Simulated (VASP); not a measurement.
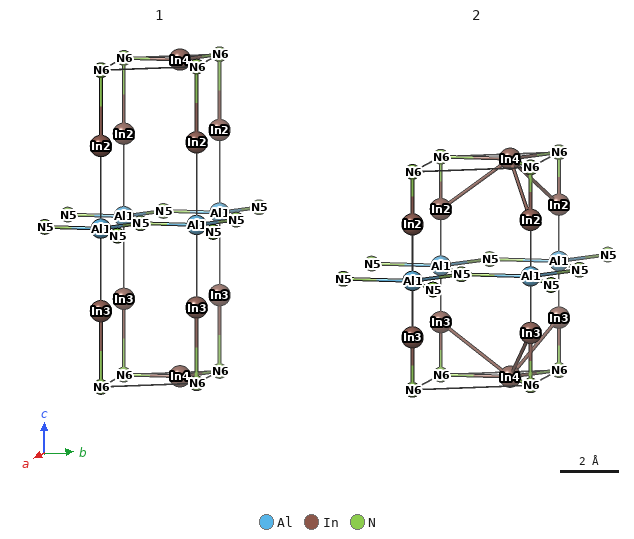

Two geometries of a crystal of AlIn₃N₂ (a generated structure, set up in P-6m2), drawn at one scale. One is the start of a relaxation, the other its converged end. The picture is a ball-and-stick view of the cell of the calculation, seen slightly off an axis.

Theory: Kohn-Sham DFT of a periodic cell, PBE, VASP PAW PBE potentials, recommended (VASP 6.6.1). (plane-wave cutoff 520 eV; k-point mesh 4 × 4 × 2; occupations gaussian; smearing width 0.15 eV; no spin polarisation)

**Which geometry has the lower energy?**

Structure 1 is the relaxed one. The run lets cell and atoms move. The largest moves relative to the cell, 0.016 Å, are those of In2 and In3. In3 goes along −c. N and Al stay in place. The volume changes by −4.6 %, with a = b 4.279 → 3.468 Å (−19.0 %), c 7.626 → 11.083 Å (+45.3 %). Among the contacts that change: Al1–In2 1.978 → 2.890 Å, In2–N6 1.835 → 2.652 Å, Al1–N5 2.471 → 2.002 Å, In4–N6 2.471 → 2.002 Å. The space group stays P-6m2 (No. 187). Over 21 geometry steps the energy falls by 10.611 eV per cell of the calculation. The largest force component goes from 5.1 to 0.0056 eV/Å. Pressure: 28.73 GPa at the start and −0.14 GPa at the end. At step 6 the optimiser overshot: the energy rose above the start, and later steps came back.

Run time: the PBE cell relaxation behind this (6 atoms in its input) took 4.4 min of wall time on one MPI rank of Intel Xeon Platinum 8488C (Sapphire Rapids). The command was `mpirun -np 1 vasp_std > vasp.out`. The host was shared, so the time is rough.
